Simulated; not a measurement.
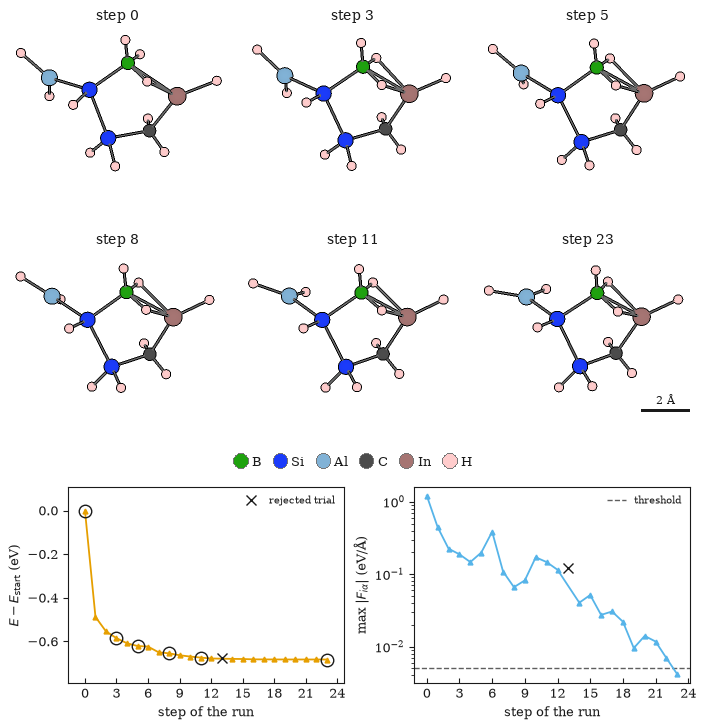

Frames of a relaxation of CH11AlBInSi2, marked on the history of the run. Style: ball-and-stick. Shown at a tilt.

The start comes from GFN2-xTB.

All numbers below come from an electronic-structure code, RKS PBE0-D4/def2-TZVP.

Input
```yaml
crystal:
  periodic: [false, false, false]
  atoms:
    - {symbol: B, position_ang: [-0.578780, -1.862620, 0.607350]}
    - {symbol: Si, position_ang: [1.036850, -0.701090, 0.798400]}
    - {symbol: Al, position_ang: [2.936840, -0.643570, -0.704210]}
    - {symbol: Si, position_ang: [0.361380, 1.574800, 0.385570]}
    - {symbol: C, position_ang: [-1.224020, 1.592320, -0.704400]}
    - {symbol: In, position_ang: [-2.506930, -0.162200, -0.170510]}
    - {symbol: H, position_ang: [-0.919830, -1.826880, -0.590580]}
    - {symbol: H, position_ang: [-0.547120, -2.998580, 0.939220]}
    - {symbol: H, position_ang: [1.526660, -0.532070, 2.218810]}
    - {symbol: H, position_ang: [3.110660, 0.541630, -1.730170]}
    - {symbol: H, position_ang: [4.147680, -1.619170, -0.959490]}
    - {symbol: H, position_ang: [-0.077110, 2.387890, 1.548730]}
    - {symbol: H, position_ang: [1.246330, 2.504390, -0.349990]}
    - {symbol: H, position_ang: [-1.008780, 1.441190, -1.761430]}
    - {symbol: H, position_ang: [-1.843020, 2.479150, -0.589750]}
    - {symbol: H, position_ang: [-1.480980, -1.314800, 1.310700]}
    - {symbol: H, position_ang: [-4.179830, -0.860410, -0.248240]}
basis:
  gaussian: {orbitals: def2-TZVP}
hamiltonian: {xc: pbe0, dispersion: d4}
relax: {f_tol: 0.005, max_steps: 150}
```

Run as
```bash
dft run in.yaml --threads 2 --pin off --events-out ev --progress --plain --max-ram 22528MiB --backend cuda --devices 0, --max-vram 18GiB
```

**Describe the path.**

The atom that moves furthest after the best rigid fit is H10 (1.71 Å). Largest moves by element: H 1.71 Å, Al 0.39 Å, In 0.35 Å, Si 0.28 Å, B 0.25 Å, C 0.16 Å. Some distances before and after: In6–H7 2.338 → 2.029 Å, B1–In6 2.686 → 2.431 Å, In6–H17 1.814 → 1.701 Å, In6–H16 2.139 → 2.033 Å. Among the angles between lasting bonds that change: B1–Si2–Al3 126.0° → 113.0°, H10–Al3–H11 106.0° → 117.4°, Si4–Si2–H9 98.4° → 108.4°. Among other motions, torsion angles change about Si2–Al3 by about 55°. The energy falls by 0.683 eV in 22 accepted moves (23 points after the start). The largest force component goes from 1.2 to 0.0041 eV/Å. The line search rejected the trial step at point 13 of the run, counted from 0. The run took about 70 s of wall time on a shared GPU. From step 0 to 3: H atoms move most (0.27 Å), energy −0.585 eV. From step 3 to 5: H10 moves most (0.39 Å), energy −0.036 eV. From step 5 to 8: H10 moves most (0.47 Å), energy −0.034 eV. From step 8 to 11: H10 moves most (0.52 Å), energy −0.019 eV. From step 11 to 23: H11 moves most (0.39 Å), energy −0.009 eV.

| step | E − E(0), eV | largest force component, eV/Å | note |
| --- | --- | --- | --- |
| 0 | 0.0000 | 1.2101 |  |
| 1 | -0.4875 | 0.4446 |  |
| 2 | -0.5537 | 0.2247 |  |
| 3 | -0.5848 | 0.1878 |  |
| 4 | -0.6083 | 0.1468 |  |
| 5 | -0.6208 | 0.1986 |  |
| 6 | -0.6234 | 0.3844 |  |
| 7 | -0.6494 | 0.1088 |  |
| 8 | -0.6544 | 0.0661 |  |
| 9 | -0.6631 | 0.0821 |  |
| 10 | -0.6690 | 0.1710 |  |
| 11 | -0.6738 | 0.1468 |  |
| 12 | -0.6779 | 0.1150 |  |
| 13 | -0.6775 | 0.1210 | rejected |
| 14 | -0.6797 | 0.0404 |  |
| 15 | -0.6803 | 0.0516 |  |
| 16 | -0.6818 | 0.0274 |  |
| 17 | -0.6822 | 0.0306 |  |
| 18 | -0.6823 | 0.0221 |  |
| 19 | -0.6825 | 0.0096 |  |
| 20 | -0.6825 | 0.0141 |  |
| 21 | -0.6826 | 0.0118 |  |
| 22 | -0.6826 | 0.0069 |  |
| 23 | -0.6826 | 0.0041 |  |

Hardware used: one NVIDIA H100 GPU, with 2 threads of AMD EPYC 7R13. The host and GPU were shared, and the program was a development build.
